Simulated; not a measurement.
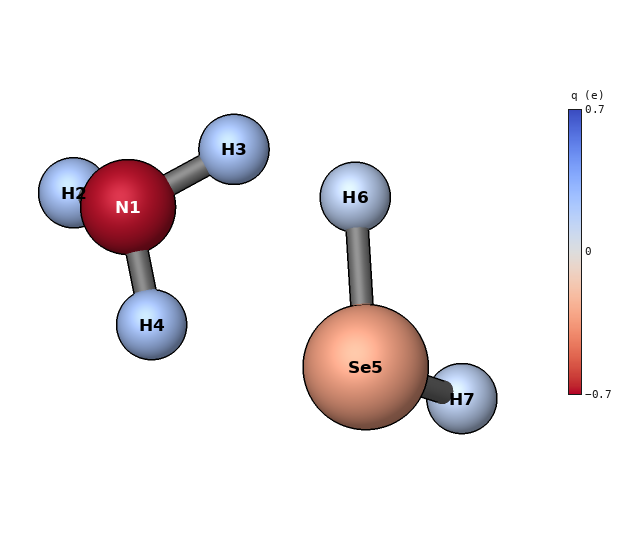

Atoms are coloured by their Mulliken charges. The computed geometry is a stationary point of PBE0-D4/def2-TZVP, a saddle point of order 1. Properties computed with RKS PBE0-D4/def2-TZVP.

List the Mulliken charges.

| atom | value (e) |
| --- | --- |
| N1 | −0.68 |
| H2 | 0.23 |
| H3 | 0.23 |
| H4 | 0.24 |
| Se5 | −0.31 |
| H6 | 0.14 |
| H7 | 0.14 |

Mulliken values depend strongly on the basis set and can even reverse the polarity of a bond.

The PBE0-D4/def2-TZVP vibrational analysis behind this (7 atoms in its input) needed 26 s (wall time) on 2 threads of Intel Xeon 6975P-C. The host was shared, so the time is rough. The program was a development build.
